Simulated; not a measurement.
**Molecular dynamics of BSiH$_{6}$OF (part 1 of 4)**

The run: molecular dynamics of BSiH$_{6}$OF. Method and program: RKS PBE0-D4/6-31G*.

It belongs to a series of runs on one base structure; here: dynamics from the highest image of the converged band. Figures and captions count atoms from 1; the log counts them from 0 in places.

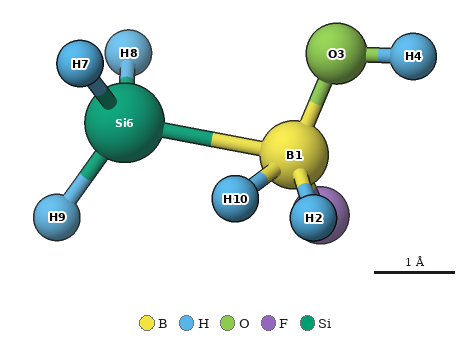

*The input geometry (ball-and-stick view, seen on its broad side; atoms are numbered from 1 in the order of the input).*

### Input
```yaml
crystal:
  periodic: [false, false, false]
  atoms:
    - { symbol: B, position_ang: [0.084294, 0.213053, 0.116943] }
    - { symbol: H, position_ang: [-0.256995, -0.571286, 1.168002] }
    - { symbol: O, position_ang: [1.426981, -0.007135, -0.210098] }
    - { symbol: H, position_ang: [1.563233, -0.910236, -0.521867] }
    - { symbol: F, position_ang: [-0.937136, 0.068682, -0.78686] }
    - { symbol: Si, position_ang: [0.098045, 2.285471, 0.763289] }
    - { symbol: H, position_ang: [1.09293, 2.609214, 1.822988] }
    - { symbol: H, position_ang: [0.517822, 2.871354, -0.536768] }
    - { symbol: H, position_ang: [-1.232157, 2.830777, 1.155807] }
    - { symbol: H, position_ang: [-0.248019, 0.446507, 1.323466] }
basis:
  gaussian: { orbitals: "6-31G*" }
hamiltonian:
  xc: pbe0
  dispersion: d4
md:
  timestep: 0.5
  n_steps: 200
  ensemble: nve
  temperature: 100.0
  initial_velocities: maxwell_boltzmann
  seed: 8300
```

Machine: 1 thread of Arm Neoverse V1, 24 GiB of memory available, shared host.

Launch command:
```bash
dft run input.yaml --threads 1 --pin off --max-ram 2048MiB --backend cpu --events-out ev --progress --plain --runs-dir out
```

### Output
```
Engine: dft, aarch64-unknown-linux-gnu
Functional definition: PBE0
  parameter a = 0.25
  parameter kappa = 0.804
  parameter beta = 0.06672455060314922
  exchange = (1 - a)*pbe_x(kappa = kappa, mu = beta*pi^2/3) + a*exact_x
  correlation = pbe_c(beta = beta)
814 factors; integrals over basis functions are off by at most 6.3e-4 eV
mean field evaluation 1: about -13401.9125 eV, gradient 4.7e1 eV
mean field evaluation 2: about -13398.0880 eV, gradient 6.6e1 eV
mean field evaluation 4: about -13405.5924 eV, gradient 2.2e0 eV
mean field evaluation 8: about -13405.6171 eV, gradient 9.3e-2 eV
mean field evaluation 16: about -13405.6171 eV, gradient 5.9e-6 eV
mean field -13405.61707820 eV, -492.6473409701 hartree, gradient 5.9e-6 eV, S^2 0.000000; 0 other end points of the search recorded, 0 dependent functions left out
the calculation of the forces begins
reference -13405.61710248 eV, -492.6473418624 hartree; 21, 21 occupied and 55, 55 virtual orbitals, 814 factors
md step     0: t =     0.00 fs  T =   100.0 K  F+E_penalty+E_count = -13405.75221383 eV  E_kin = 0.103408 eV  conserved = -13405.64880583 eV  (25 SCF iters)
these checks for a lower state are left out or cut short: starts, cluster_reference, orbital_swaps, neighbouring_geometries, increment
814 factors; integrals over basis functions are off by at most 6.3e-4 eV
mean field -13405.61524285 eV, -492.6472735225 hartree, gradient 1.7e-5 eV, S^2 0.000000; 0 other end points of the search recorded, 0 dependent functions left out
the calculation of the forces begins
reference -13405.61526712 eV, -492.6472744142 hartree; 21, 21 occupied and 55, 55 virtual orbitals, 814 factors
md step     1: t =     0.50 fs  T =    98.3 K  F+E_penalty+E_count = -13405.75038544 eV  E_kin = 0.101605 eV  conserved = -13405.64878040 eV  (23 SCF iters)
[... from here on the SCF iterations and repeated set-up lines of each step are left out, up to the last step ...]
md step     2: t =     1.00 fs  T =    93.5 K  F+E_penalty+E_count = -13405.74544627 eV  E_kin = 0.096724 eV  conserved = -13405.64872185 eV  (23 SCF iters)
md step     3: t =     1.50 fs  T =    86.7 K  F+E_penalty+E_count = -13405.73830022 eV  E_kin = 0.089653 eV  conserved = -13405.64864762 eV  (23 SCF iters)
md step     4: t =     2.00 fs  T =    78.8 K  F+E_penalty+E_count = -13405.73010252 eV  E_kin = 0.081525 eV  conserved = -13405.64857790 eV  (23 SCF iters)
md step     5: t =     2.50 fs  T =    71.0 K  F+E_penalty+E_count = -13405.72195001 eV  E_kin = 0.073424 eV  conserved = -13405.64852646 eV  (22 SCF iters)
md step     6: t =     3.00 fs  T =    64.0 K  F+E_penalty+E_count = -13405.71466154 eV  E_kin = 0.066165 eV  conserved = -13405.64849698 eV  (23 SCF iters)
md step     7: t =     3.50 fs  T =    58.2 K  F+E_penalty+E_count = -13405.70871523 eV  E_kin = 0.060231 eV  conserved = -13405.64848457 eV  (23 SCF iters)
md step     8: t =     4.00 fs  T =    54.0 K  F+E_penalty+E_count = -13405.70432002 eV  E_kin = 0.055839 eV  conserved = -13405.64848124 eV  (23 SCF iters)
md step     9: t =     4.50 fs  T =    51.3 K  F+E_penalty+E_count = -13405.70153407 eV  E_kin = 0.053052 eV  conserved = -13405.64848223 eV  (23 SCF iters)
md step    10: t =     5.00 fs  T =    50.1 K  F+E_penalty+E_count = -13405.70033914 eV  E_kin = 0.051851 eV  conserved = -13405.64848814 eV  (23 SCF iters)
md step    11: t =     5.50 fs  T =    50.4 K  F+E_penalty+E_count = -13405.70063531 eV  E_kin = 0.052132 eV  conserved = -13405.64850305 eV  (23 SCF iters)
md step    12: t =     6.00 fs  T =    51.9 K  F+E_penalty+E_count = -13405.70218116 eV  E_kin = 0.053650 eV  conserved = -13405.64853071 eV  (22 SCF iters)
md step    13: t =     6.50 fs  T =    54.1 K  F+E_penalty+E_count = -13405.70453819 eV  E_kin = 0.055967 eV  conserved = -13405.64857090 eV  (23 SCF iters)
md step    14: t =     7.00 fs  T =    56.5 K  F+E_penalty+E_count = -13405.70707705 eV  E_kin = 0.058460 eV  conserved = -13405.64861745 eV  (22 SCF iters)
md step    15: t =     7.50 fs  T =    58.4 K  F+E_penalty+E_count = -13405.70907638 eV  E_kin = 0.060418 eV  conserved = -13405.64865870 eV  (22 SCF iters)
md step    16: t =     8.00 fs  T =    59.2 K  F+E_penalty+E_count = -13405.70990699 eV  E_kin = 0.061227 eV  conserved = -13405.64868025 eV  (23 SCF iters)
md step    17: t =     8.50 fs  T =    58.6 K  F+E_penalty+E_count = -13405.70925548 eV  E_kin = 0.060586 eV  conserved = -13405.64866996 eV  (22 SCF iters)
md step    18: t =     9.00 fs  T =    56.8 K  F+E_penalty+E_count = -13405.70730998 eV  E_kin = 0.058686 eV  conserved = -13405.64862354 eV  (22 SCF iters)
md step    19: t =     9.50 fs  T =    54.4 K  F+E_penalty+E_count = -13405.70482150 eV  E_kin = 0.056273 eV  conserved = -13405.64854846 eV  (22 SCF iters)
md step    20: t =    10.00 fs  T =    52.7 K  F+E_penalty+E_count = -13405.70298167 eV  E_kin = 0.054518 eV  conserved = -13405.64846367 eV  (23 SCF iters)
md step    21: t =    10.50 fs  T =    52.9 K  F+E_penalty+E_count = -13405.70312563 eV  E_kin = 0.054732 eV  conserved = -13405.64839346 eV  (26 SCF iters)
md step    22: t =    11.00 fs  T =    56.1 K  F+E_penalty+E_count = -13405.70635623 eV  E_kin = 0.057999 eV  conserved = -13405.64835760 eV  (22 SCF iters)
md step    23: t =    11.50 fs  T =    62.7 K  F+E_penalty+E_count = -13405.71324031 eV  E_kin = 0.064877 eV  conserved = -13405.64836288 eV  (23 SCF iters)
md step    24: t =    12.00 fs  T =    72.8 K  F+E_penalty+E_count = -13405.72370483 eV  E_kin = 0.075304 eV  conserved = -13405.64840107 eV  (23 SCF iters)
md step    25: t =    12.50 fs  T =    85.8 K  F+E_penalty+E_count = -13405.73716417 eV  E_kin = 0.088711 eV  conserved = -13405.64845356 eV  (23 SCF iters)
md step    26: t =    13.00 fs  T =   100.9 K  F+E_penalty+E_count = -13405.75280213 eV  E_kin = 0.104300 eV  conserved = -13405.64850177 eV  (24 SCF iters)
md step    27: t =    13.50 fs  T =   117.3 K  F+E_penalty+E_count = -13405.76986797 eV  E_kin = 0.121335 eV  conserved = -13405.64853293 eV  (23 SCF iters)
md step    28: t =    14.00 fs  T =   134.7 K  F+E_penalty+E_count = -13405.78787671 eV  E_kin = 0.139332 eV  conserved = -13405.64854449 eV  (28 SCF iters)
md step    29: t =    14.50 fs  T =   152.9 K  F+E_penalty+E_count = -13405.80665760 eV  E_kin = 0.158115 eV  conserved = -13405.64854301 eV  (29 SCF iters)
md step    30: t =    15.00 fs  T =   171.9 K  F+E_penalty+E_count = -13405.82626635 eV  E_kin = 0.177726 eV  conserved = -13405.64854007 eV  (29 SCF iters)
md step    31: t =    15.50 fs  T =   191.7 K  F+E_penalty+E_count = -13405.84682399 eV  E_kin = 0.198278 eV  conserved = -13405.64854628 eV  (28 SCF iters)
md step    32: t =    16.00 fs  T =   212.6 K  F+E_penalty+E_count = -13405.86837802 eV  E_kin = 0.219814 eV  conserved = -13405.64856448 eV  (29 SCF iters, 3 dispersion substeps)
md step    33: t =    16.50 fs  T =   234.3 K  F+E_penalty+E_count = -13405.89087593 eV  E_kin = 0.242290 eV  conserved = -13405.64858575 eV  (29 SCF iters, 3 dispersion substeps)
md step    34: t =    17.00 fs  T =   256.9 K  F+E_penalty+E_count = -13405.91429594 eV  E_kin = 0.265705 eV  conserved = -13405.64859115 eV  (27 SCF iters, 3 dispersion substeps)
md step    35: t =    17.50 fs  T =   280.8 K  F+E_penalty+E_count = -13405.93887865 eV  E_kin = 0.290323 eV  conserved = -13405.64855530 eV  (27 SCF iters, 3 dispersion substeps)
md step    36: t =    18.00 fs  T =   306.6 K  F+E_penalty+E_count = -13405.96548459 eV  E_kin = 0.317027 eV  conserved = -13405.64845794 eV  (27 SCF iters, 3 dispersion substeps)
md step    37: t =    18.50 fs  T =   336.2 K  F+E_penalty+E_count = -13405.99599168 eV  E_kin = 0.347679 eV  conserved = -13405.64831229 eV  (27 SCF iters, 3 dispersion substeps)
md step    38: t =    19.00 fs  T =   372.2 K  F+E_penalty+E_count = -13406.03301969 eV  E_kin = 0.384835 eV  conserved = -13405.64818468 eV  (28 SCF iters, 3 dispersion substeps)
md step    39: t =    19.50 fs  T =   416.4 K  F+E_penalty+E_count = -13406.07874653 eV  E_kin = 0.430581 eV  conserved = -13405.64816509 eV  (27 SCF iters, 3 dispersion substeps)
md step    40: t =    20.00 fs  T =   469.2 K  F+E_penalty+E_count = -13406.13353107 eV  E_kin = 0.485231 eV  conserved = -13405.64830008 eV  (27 SCF iters, 3 dispersion substeps)
md step    41: t =    20.50 fs  T =   528.7 K  F+E_penalty+E_count = -13406.19528688 eV  E_kin = 0.546744 eV  conserved = -13405.64854271 eV  (25 SCF iters, 3 dispersion substeps)
md step    42: t =    21.00 fs  T =   591.3 K  F+E_penalty+E_count = -13406.26024671 eV  E_kin = 0.611470 eV  conserved = -13405.64877705 eV  (27 SCF iters, 3 dispersion substeps)
md step    43: t =    21.50 fs  T =   653.6 K  F+E_penalty+E_count = -13406.32474640 eV  E_kin = 0.675847 eV  conserved = -13405.64889934 eV  (27 SCF iters, 3 dispersion substeps)
md step    44: t =    22.00 fs  T =   713.6 K  F+E_penalty+E_count = -13406.38684287 eV  E_kin = 0.737963 eV  conserved = -13405.64887979 eV  (27 SCF iters, 3 dispersion substeps)
md step    45: t =    22.50 fs  T =   771.7 K  F+E_penalty+E_count = -13406.44679954 eV  E_kin = 0.798034 eV  conserved = -13405.64876537 eV  (28 SCF iters, 3 dispersion substeps)
md step    46: t =    23.00 fs  T =   829.4 K  F+E_penalty+E_count = -13406.50634192 eV  E_kin = 0.857702 eV  conserved = -13405.64864017 eV  (27 SCF iters, 3 dispersion substeps)
md step    47: t =    23.50 fs  T =   888.5 K  F+E_penalty+E_count = -13406.56732757 eV  E_kin = 0.918745 eV  conserved = -13405.64858283 eV  (27 SCF iters, 3 dispersion substeps)
md step    48: t =    24.00 fs  T =   949.6 K  F+E_penalty+E_count = -13406.63058704 eV  E_kin = 0.981949 eV  conserved = -13405.64863848 eV  (27 SCF iters, 3 dispersion substeps)
md step    49: t =    24.50 fs  T =  1012.0 K  F+E_penalty+E_count = -13406.69532393 eV  E_kin = 1.046524 eV  conserved = -13405.64879958 eV  (27 SCF iters, 3 dispersion substeps)
md step    50: t =    25.00 fs  T =  1073.7 K  F+E_penalty+E_count = -13406.75926173 eV  E_kin = 1.110265 eV  conserved = -13405.64899625 eV  (27 SCF iters, 3 dispersion substeps)
md step    51: t =    25.50 fs  T =  1132.0 K  F+E_penalty+E_count = -13406.81970907 eV  E_kin = 1.170600 eV  conserved = -13405.64910912 eV  (27 SCF iters, 3 dispersion substeps)
md step    52: t =    26.00 fs  T =  1185.9 K  F+E_penalty+E_count = -13406.87532909 eV  E_kin = 1.226291 eV  conserved = -13405.64903802 eV  (27 SCF iters, 3 dispersion substeps)
md step    53: t =    26.50 fs  T =  1236.6 K  F+E_penalty+E_count = -13406.92753965 eV  E_kin = 1.278732 eV  conserved = -13405.64880727 eV  (27 SCF iters, 3 dispersion substeps)
md step    54: t =    27.00 fs  T =  1287.5 K  F+E_penalty+E_count = -13406.98000413 eV  E_kin = 1.331400 eV  conserved = -13405.64860380 eV  (27 SCF iters, 3 dispersion substeps)
md step    55: t =    27.50 fs  T =  1341.4 K  F+E_penalty+E_count = -13407.03580126 eV  E_kin = 1.387164 eV  conserved = -13405.64863722 eV  (27 SCF iters, 3 dispersion substeps)
md step    56: t =    28.00 fs  T =  1397.8 K  F+E_penalty+E_count = -13407.09438628 eV  E_kin = 1.445461 eV  conserved = -13405.64892548 eV  (26 SCF iters, 3 dispersion substeps)
md step    57: t =    28.50 fs  T =  1452.6 K  F+E_penalty+E_count = -13407.15136783 eV  E_kin = 1.502098 eV  conserved = -13405.64927007 eV  (27 SCF iters, 3 dispersion substeps)
md step    58: t =    29.00 fs  T =  1500.8 K  F+E_penalty+E_count = -13407.20142864 eV  E_kin = 1.551973 eV  conserved = -13405.64945582 eV  (27 SCF iters, 3 dispersion substeps)
md step    59: t =    29.50 fs  T =  1539.7 K  F+E_penalty+E_count = -13407.24158891 eV  E_kin = 1.592171 eV  conserved = -13405.64941752 eV  (27 SCF iters, 3 dispersion substeps)
md step    60: t =    30.00 fs  T =  1569.6 K  F+E_penalty+E_count = -13407.27230891 eV  E_kin = 1.623075 eV  conserved = -13405.64923437 eV  (25 SCF iters, 3 dispersion substeps)
md step    61: t =    30.50 fs  T =  1593.0 K  F+E_penalty+E_count = -13407.29636065 eV  E_kin = 1.647325 eV  conserved = -13405.64903521 eV  (27 SCF iters, 3 dispersion substeps)
md step    62: t =    31.00 fs  T =  1612.9 K  F+E_penalty+E_count = -13407.31683496 eV  E_kin = 1.667911 eV  conserved = -13405.64892413 eV  (28 SCF iters, 3 dispersion substeps)
md step    63: t =    31.50 fs  T =  1631.0 K  F+E_penalty+E_count = -13407.33548284 eV  E_kin = 1.686535 eV  conserved = -13405.64894821 eV  (28 SCF iters, 3 dispersion substeps)
md step    64: t =    32.00 fs  T =  1646.7 K  F+E_penalty+E_count = -13407.35195389 eV  E_kin = 1.702866 eV  conserved = -13405.64908743 eV  (29 SCF iters, 3 dispersion substeps)
md step    65: t =    32.50 fs  T =  1658.3 K  F+E_penalty+E_count = -13407.36410934 eV  E_kin = 1.714852 eV  conserved = -13405.64925731 eV  (29 SCF iters, 3 dispersion substeps)
md step    66: t =    33.00 fs  T =  1663.4 K  F+E_penalty+E_count = -13407.36937271 eV  E_kin = 1.720041 eV  conserved = -13405.64933186 eV  (28 SCF iters, 3 dispersion substeps)
md step    67: t =    33.50 fs  T =  1660.9 K  F+E_penalty+E_count = -13407.36668261 eV  E_kin = 1.717468 eV  conserved = -13405.64921443 eV  (28 SCF iters, 3 dispersion substeps)
md step    68: t =    34.00 fs  T =  1652.6 K  F+E_penalty+E_count = -13407.35787860 eV  E_kin = 1.708934 eV  conserved = -13405.64894419 eV  (28 SCF iters, 3 dispersion substeps)
md step    69: t =    34.50 fs  T =  1642.3 K  F+E_penalty+E_count = -13407.34699925 eV  E_kin = 1.698281 eV  conserved = -13405.64871795 eV  (28 SCF iters, 3 dispersion substeps)
md step    70: t =    35.00 fs  T =  1633.0 K  F+E_penalty+E_count = -13407.33734276 eV  E_kin = 1.688617 eV  conserved = -13405.64872568 eV  (28 SCF iters, 3 dispersion substeps)
md step    71: t =    35.50 fs  T =  1624.4 K  F+E_penalty+E_count = -13407.32871660 eV  E_kin = 1.679768 eV  conserved = -13405.64894816 eV  (28 SCF iters, 3 dispersion substeps)
md step    72: t =    36.00 fs  T =  1613.5 K  F+E_penalty+E_count = -13407.31771370 eV  E_kin = 1.668536 eV  conserved = -13405.64917756 eV  (29 SCF iters, 3 dispersion substeps)
md step    73: t =    36.50 fs  T =  1597.1 K  F+E_penalty+E_count = -13407.30075178 eV  E_kin = 1.651523 eV  conserved = -13405.64922898 eV  (28 SCF iters, 3 dispersion substeps)
md step    74: t =    37.00 fs  T =  1574.2 K  F+E_penalty+E_count = -13407.27688704 eV  E_kin = 1.627808 eV  conserved = -13405.64907882 eV  (29 SCF iters, 3 dispersion substeps)
md step    75: t =    37.50 fs  T =  1546.7 K  F+E_penalty+E_count = -13407.24828214 eV  E_kin = 1.599451 eV  conserved = -13405.64883081 eV  (29 SCF iters, 3 dispersion substeps)
md step    76: t =    38.00 fs  T =  1518.3 K  F+E_penalty+E_count = -13407.21868956 eV  E_kin = 1.570077 eV  conserved = -13405.64861211 eV  (28 SCF iters, 3 dispersion substeps)
md step    77: t =    38.50 fs  T =  1492.1 K  F+E_penalty+E_count = -13407.19146380 eV  E_kin = 1.542956 eV  conserved = -13405.64850816 eV  (28 SCF iters, 3 dispersion substeps)
md step    78: t =    39.00 fs  T =  1469.6 K  F+E_penalty+E_count = -13407.16818662 eV  E_kin = 1.519643 eV  conserved = -13405.64854345 eV  (25 SCF iters, 3 dispersion substeps)
md step    79: t =    39.50 fs  T =  1450.2 K  F+E_penalty+E_count = -13407.14827217 eV  E_kin = 1.499592 eV  conserved = -13405.64868027 eV  (28 SCF iters, 3 dispersion substeps)
md step    80: t =    40.00 fs  T =  1432.0 K  F+E_penalty+E_count = -13407.12957915 eV  E_kin = 1.480753 eV  conserved = -13405.64882577 eV  (28 SCF iters, 3 dispersion substeps)
md step    81: t =    40.50 fs  T =  1412.9 K  F+E_penalty+E_count = -13407.10990024 eV  E_kin = 1.461041 eV  conserved = -13405.64885883 eV  (28 SCF iters, 3 dispersion substeps)
md step    82: t =    41.00 fs  T =  1392.7 K  F+E_penalty+E_count = -13407.08882327 eV  E_kin = 1.440118 eV  conserved = -13405.64870550 eV  (28 SCF iters, 3 dispersion substeps)
md step    83: t =    41.50 fs  T =  1373.5 K  F+E_penalty+E_count = -13407.06876905 eV  E_kin = 1.420335 eV  conserved = -13405.64843446 eV  (29 SCF iters, 3 dispersion substeps)
md step    84: t =    42.00 fs  T =  1359.3 K  F+E_penalty+E_count = -13407.05385609 eV  E_kin = 1.405601 eV  conserved = -13405.64825478 eV  (28 SCF iters, 3 dispersion substeps)
md step    85: t =    42.50 fs  T =  1352.3 K  F+E_penalty+E_count = -13407.04675307 eV  E_kin = 1.398406 eV  conserved = -13405.64834673 eV  (28 SCF iters, 3 dispersion substeps)
md step    86: t =    43.00 fs  T =  1351.3 K  F+E_penalty+E_count = -13407.04606088 eV  E_kin = 1.397393 eV  conserved = -13405.64866786 eV  (28 SCF iters, 3 dispersion substeps)
md step    87: t =    43.50 fs  T =  1351.9 K  F+E_penalty+E_count = -13407.04693411 eV  E_kin = 1.397945 eV  conserved = -13405.64898904 eV  (28 SCF iters, 3 dispersion substeps)
md step    88: t =    44.00 fs  T =  1349.3 K  F+E_penalty+E_count = -13407.04444454 eV  E_kin = 1.395331 eV  conserved = -13405.64911369 eV  (28 SCF iters, 3 dispersion substeps)
md step    89: t =    44.50 fs  T =  1341.8 K  F+E_penalty+E_count = -13407.03657333 eV  E_kin = 1.387558 eV  conserved = -13405.64901568 eV  (28 SCF iters, 3 dispersion substeps)
md step    90: t =    45.00 fs  T =  1330.6 K  F+E_penalty+E_count = -13407.02472656 eV  E_kin = 1.375925 eV  conserved = -13405.64880165 eV  (29 SCF iters, 3 dispersion substeps)
md step    91: t =    45.50 fs  T =  1318.6 K  F+E_penalty+E_count = -13407.01217636 eV  E_kin = 1.363568 eV  conserved = -13405.64860845 eV  (28 SCF iters, 3 dispersion substeps)
md step    92: t =    46.00 fs  T =  1308.8 K  F+E_penalty+E_count = -13407.00193873 eV  E_kin = 1.353406 eV  conserved = -13405.64853311 eV  (29 SCF iters, 3 dispersion substeps)
md step    93: t =    46.50 fs  T =  1302.2 K  F+E_penalty+E_count = -13406.99522766 eV  E_kin = 1.346621 eV  conserved = -13405.64860641 eV  (28 SCF iters, 3 dispersion substeps)
md step    94: t =    47.00 fs  T =  1297.9 K  F+E_penalty+E_count = -13406.99096781 eV  E_kin = 1.342182 eV  conserved = -13405.64878570 eV  (28 SCF iters, 3 dispersion substeps)
md step    95: t =    47.50 fs  T =  1293.4 K  F+E_penalty+E_count = -13406.98647776 eV  E_kin = 1.337512 eV  conserved = -13405.64896541 eV  (29 SCF iters, 3 dispersion substeps)
md step    96: t =    48.00 fs  T =  1286.3 K  F+E_penalty+E_count = -13406.97915170 eV  E_kin = 1.330141 eV  conserved = -13405.64901067 eV  (26 SCF iters, 3 dispersion substeps)
md step    97: t =    48.50 fs  T =  1276.2 K  F+E_penalty+E_count = -13406.96851013 eV  E_kin = 1.319665 eV  conserved = -13405.64884470 eV  (28 SCF iters, 3 dispersion substeps)
md step    98: t =    49.00 fs  T =  1265.6 K  F+E_penalty+E_count = -13406.95727497 eV  E_kin = 1.308732 eV  conserved = -13405.64854249 eV  (28 SCF iters, 3 dispersion substeps)
md step    99: t =    49.50 fs  T =  1258.9 K  F+E_penalty+E_count = -13406.95010604 eV  E_kin = 1.301779 eV  conserved = -13405.64832751 eV  (29 SCF iters, 3 dispersion substeps)
md step   100: t =    50.00 fs  T =  1259.0 K  F+E_penalty+E_count = -13406.95025738 eV  E_kin = 1.301873 eV  conserved = -13405.64838394 eV  (29 SCF iters, 3 dispersion substeps)
md step   101: t =    50.50 fs  T =  1265.1 K  F+E_penalty+E_count = -13406.95688008 eV  E_kin = 1.308211 eV  conserved = -13405.64866928 eV  (28 SCF iters, 3 dispersion substeps)
md step   102: t =    51.00 fs  T =  1273.3 K  F+E_penalty+E_count = -13406.96563377 eV  E_kin = 1.316674 eV  conserved = -13405.64896023 eV  (29 SCF iters, 3 dispersion substeps)
```

The PBE0-D4/6-31G* dynamics run behind this (10 atoms in its input) took 9.7 min of wall time on one thread of Arm Neoverse V1. The machine was shared, and the program was a development build.
